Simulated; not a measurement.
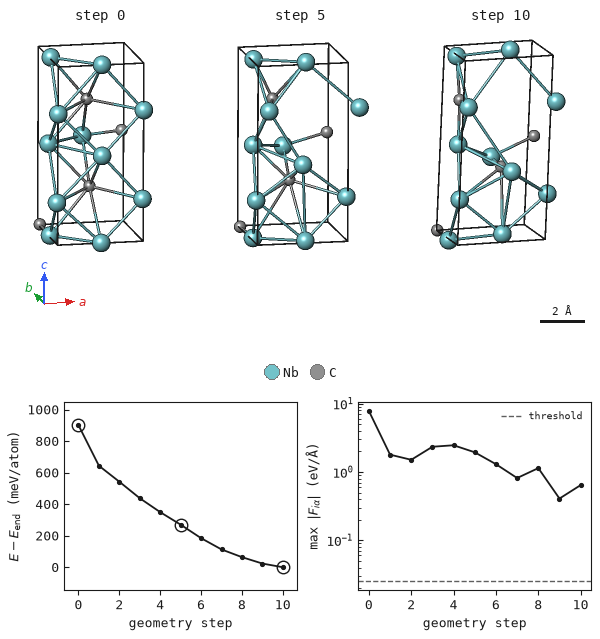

Frames of a relaxation of a crystal of Nb$_{3}$C$_{2}$ (a generated structure, set up in P1) (coarse preliminary run), marked on the history of the run. A ball-and-stick model of the cell of the calculation, seen slightly off an axis.

Method: DFT PBE, scalar-relativistic, plane waves, PAW. (plane-wave cutoff 420 eV; k-point mesh 6 × 6 × 4; occupations gaussian; smearing width 0.2 eV; no spin polarisation; cell and atoms relaxed; force threshold 0.025 eV/Å; at most 60 steps)

### Describe the path.

The run was cut off at its time limit before the relaxation converged, so the last structure is only a point on the way. The energy falls by 901 meV per atom in 10 geometry steps. The largest force component goes from 7.8 to 0.64 eV/Å. The pressure goes from 14.02 to 1.18 GPa. The atom that moves furthest relative to the cell is a C atom (1.59 Å along −a). Largest moves by element: C 1.59 Å, Nb 0.97 Å. Cell: a 4.022 → 4.120 Å (+2.4 %), b 4.192 → 4.367 Å (+4.2 %), c 8.356 → 8.801 Å (+5.3 %), α 91.1° → 99.0°, β 90.8° → 88.5°, γ 87.8° → 88.0°. Volume +11.0 %. Some distances before and after: C–Nb 3.047 → 4.672 Å, C–Nb 2.874 → 4.392 Å, C–Nb 2.991 → 4.498 Å, C–Nb 3.032 → 4.525 Å. Bonds break, among them: Nb–Nb (2.82 → 3.77 Å), Nb–Nb (3.10 → 4.04 Å). Bond angles that change, for instance: Nb–C–Nb 97.7° → 176.2°, Nb–C–Nb 96.0° → 173.5°, Nb–C–Nb 97.0° → 174.2°. The space group stays P1 (No. 1). From step 0 to 5: a C atom moves most (0.80 Å), volume +8.5 %, energy −631 meV per atom. From step 5 to 10: a C atom moves most (0.83 Å), volume +2.3 %, energy −270 meV per atom.

```json
{"step": "0", "E − E(0), meV/atom": "0.00", "largest force component, eV/Å": "7.8412", "pressure, GPa": "14.02", "volume, Å³/atom": "14.074"}
{"step": "1", "E − E(0), meV/atom": "-257.47", "largest force component, eV/Å": "1.7965", "pressure, GPa": "4.63", "volume, Å³/atom": "14.341"}
{"step": "2", "E − E(0), meV/atom": "-358.83", "largest force component, eV/Å": "1.5104", "pressure, GPa": "2.51", "volume, Å³/atom": "14.606"}
{"step": "3", "E − E(0), meV/atom": "-463.45", "largest force component, eV/Å": "2.3450", "pressure, GPa": "2.37", "volume, Å³/atom": "14.880"}
{"step": "4", "E − E(0), meV/atom": "-551.82", "largest force component, eV/Å": "2.4659", "pressure, GPa": "2.97", "volume, Å³/atom": "15.087"}
{"step": "5", "E − E(0), meV/atom": "-631.25", "largest force component, eV/Å": "1.9446", "pressure, GPa": "3.00", "volume, Å³/atom": "15.273"}
{"step": "6", "E − E(0), meV/atom": "-716.88", "largest force component, eV/Å": "1.3031", "pressure, GPa": "2.84", "volume, Å³/atom": "15.424"}
{"step": "7", "E − E(0), meV/atom": "-788.43", "largest force component, eV/Å": "0.8168", "pressure, GPa": "1.89", "volume, Å³/atom": "15.625"}
{"step": "8", "E − E(0), meV/atom": "-837.31", "largest force component, eV/Å": "1.1410", "pressure, GPa": "0.83", "volume, Å³/atom": "15.807"}
{"step": "9", "E − E(0), meV/atom": "-877.92", "largest force component, eV/Å": "0.4089", "pressure, GPa": "-1.06", "volume, Å³/atom": "15.947"}
{"step": "10", "E − E(0), meV/atom": "-901.33", "largest force component, eV/Å": "0.6436", "pressure, GPa": "1.18", "volume, Å³/atom": "15.623"}
```

Time and hardware: the PBE cell relaxation behind this (10 atoms in its input) was stopped at its time limit after 9.7 min of wall time on one thread of Intel Xeon Platinum 8488C (Sapphire Rapids), with a peak memory of 0.71 GiB. Command: `dft run input.yaml --threads 1 --pin off --max-ram 2560MiB --backend cpu --events-out ev --progress --plain --runs-dir out`. The host was shared, and the program was a development build.
